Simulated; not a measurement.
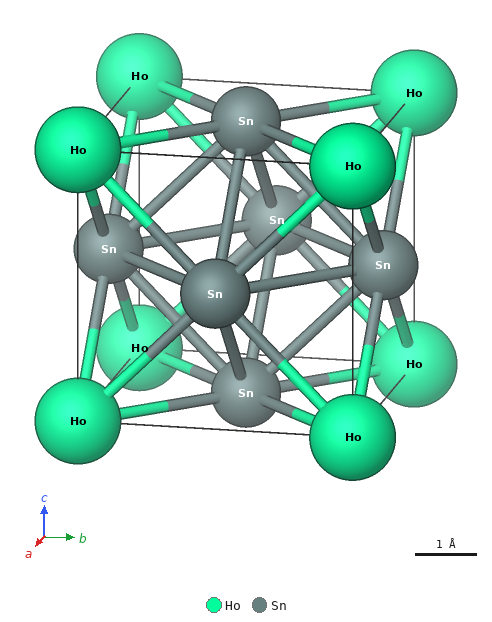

**Figure 1.** The input geometry (ball-and-stick view of the cell of the calculation, seen slightly off an axis). An atom can appear more than once, as a periodic image. Near neighbours in the periodic cell (some may lie outside the picture): Ho has 12 Sn at 3.29 Å; Sn has 4 Ho at 3.29 Å and 8 Sn at 3.29 Å.

## Run report: HoSn3, single-point calculation

System: HoSn3 (Pm-3m, 4 atoms in the cell).
Method: DFT, LDA, plane waves, PAW, Ueff = 30 eV on Ho g.

The structure was built on a prototype by a generator; it need not be a known phase.

**The input**
```yaml
crystal:
  lattice:
    - [4.6529976432, 0.0, 0.0]
    - [0.0, 4.6529976432, 0.0]
    - [0.0, 0.0, 4.6529976432]
  atoms:
    - { symbol: Ho, position: [0.0, 0.0, 0.0], spin: 4.0 }
    - { symbol: Sn, position: [0.0, 0.5, 0.5] }
    - { symbol: Sn, position: [0.5, 0.5, 0.0] }
    - { symbol: Sn, position: [0.5, 0.0, 0.5] }
basis:
  ecutwfc: 420
  ecutrho_ratio: 4
kpoints:
  mp_grid: { grid: [6, 6, 6] }
hamiltonian:
  xc: lda
  hubbard: { sites: [{ species: Ho, l: g, u_eff: 30.0 }] }
scf:
  occupations: { method: gaussian, width: 0.05 }
  max_iter: 75
output:
  forces: true
  stress: true
magnetization:
  spin_polarized: true
```

Launched with:
```bash
dft run input.yaml --threads 4 --pin off --max-ram 9216MiB --backend cpu --events-out ev --progress --plain --runs-dir out
```

**Log**
```
Error: YAML parse error: error: line 18 column 12: hamiltonian.hubbard: unknown variant `g`, expected one of `s`, `p`, `d`, `f`
  --> <input>:18:12
   |
16 | hamiltonian:
17 |   xc: lda
18 |   hubbard: { sites: [{ species: Ho, l: g, u_eff: 30.0 }] }
   |            ^ hamiltonian.hubbard: unknown variant `g`, expected one of `s`, `p`, `d`, `f`
19 | scf:
20 |   occupations: { method: gaussian, width: 0.05 }
   |
```

**What the run reported**

```json
{"quantity": "outcome", "value": "refused by the program"}
{"quantity": "space group (tolerance 0.01 Å)", "value": "Pm-3m (221)"}
{"quantity": "hardware", "value": "4 threads of Arm Neoverse V1, 24 GiB of memory available, shared host"}
```

This input holds a deliberate fault: a U on a shell that isn't there (`hamiltonian.hubbard`). The program refused the input: “YAML parse error: error: line 18 column 12: hamiltonian.hubbard: unknown variant `g`, expected one of `s`, `p`, `d`, `f` --> <input>:18:12 | 16 | hamiltonian: 17 | xc: lda 18 | hubbard: { sites: [{ species: Ho, l: g, u_eff: 30.0 }] } | ^ hamiltonian.hubbard: unknown variant `g`, expected one of `s`, `p`, `d`, `f` 19 | …”

Run time: the run behind this (4 atoms in its input) lasted 0.03 s of wall time on 4 threads of Arm Neoverse V1. The machine was shared, and the program was a development build.
